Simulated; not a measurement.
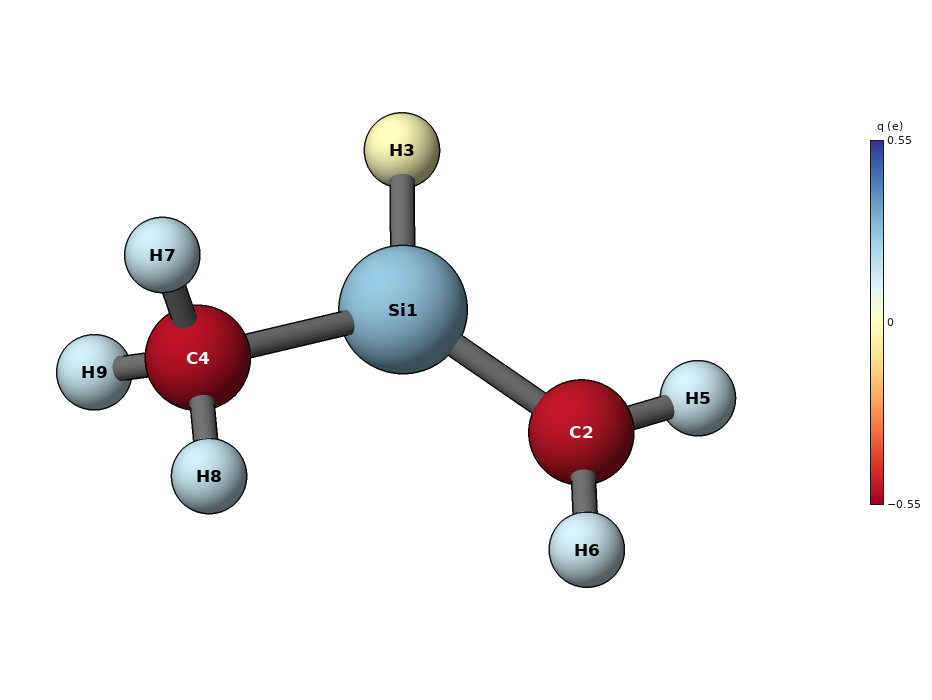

Atoms are coloured by their Mulliken charges. Computed geometry: PBE0-D4/def2-TZVP optimisation. Level of theory: RKS PBE0-D4/def2-TZVP.

> Which atom carries the highest charge (most positive or least negative)?

Si1 (0.27 e).

> And the lowest?

C2, C4 (−0.50 e).

Give the Mulliken charges atom by atom.

```json
{"atom": "Si1", "value (e)": "0.27"}
{"atom": "C2", "value (e)": "−0.50"}
{"atom": "H3", "value (e)": "−0.01"}
{"atom": "C4", "value (e)": "−0.50"}
{"atom": "H5", "value (e)": "0.14"}
{"atom": "H6", "value (e)": "0.14"}
{"atom": "H7", "value (e)": "0.15"}
{"atom": "H8", "value (e)": "0.16"}
{"atom": "H9", "value (e)": "0.15"}
```

Mulliken values depend strongly on the basis set and can even reverse the polarity of a bond.

Time and hardware: the PBE0-D4/def2-TZVP relaxation behind this (9 atoms in its input) took 62 s on 4 threads of AMD EPYC. The host was shared, so the time is rough. The program was a development build.
